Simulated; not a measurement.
# Electron bands of puckered SnS 3 layers in an electric field

Puckered SnS 3 layers, a = 4.168 Å and b = 4.037 Å in the plane. Computed with PBE (a plane-wave cutoff of 420 eV and 10 × 12 × 1 k-points). The field stands at right angles to the layer. Each panel has its zero at its own valence-band top.

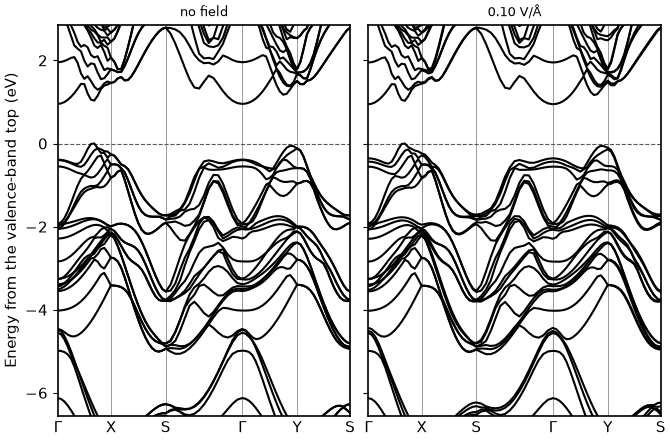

| field | gap on the path (eV) | smallest vertical gap (eV) | valence top | conduction bottom |
| --- | --- | --- | --- | --- |
| no field | 0.95 | 1.03 | between X and Γ (about 31 % of the way from X) | Γ |
| 0.10 V/Å | 0.95 | 1.03 | between X and Γ (about 31 % of the way from X) | Γ |

The gap on this path changes by less than 0.01 eV. Gaps from PBE tend to fall short of measured ones, often by a third or more. Spin–orbit coupling is left out.

Wall times of the underlying runs (PBE-D3(BJ), SnS, 12 atoms, k-mesh 10×12×1, cutoff 420 eV), all on 4 threads of Intel Xeon Platinum 8559C (Emerald Rapids), shared host:

| run | wall time |
| --- | --- |
| SCF, bands and DOS | 71 s |
| SCF and bands (altered settings) | 59 s |
